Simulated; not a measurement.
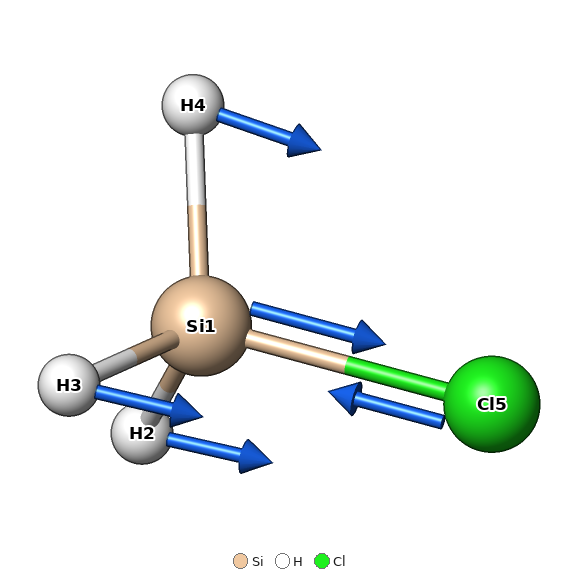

The arrows show one normal mode. Harmonic vibrations computed with RKS PBE0-D4/def2-TZVP at a stationary point of the same level.

### What kind of motion is it?

Mostly Cl–Si stretching.

### Estimate its harmonic wavenumber.

552 cm⁻¹; it is mode 1 of 9 counted from the lowest.

Time and hardware: the PBE0-D4/def2-TZVP vibrational analysis behind this (5 atoms in its input) needed 11 s (wall time) on 4 threads of Arm Neoverse V2. The host was shared with other jobs. The program was a development build.
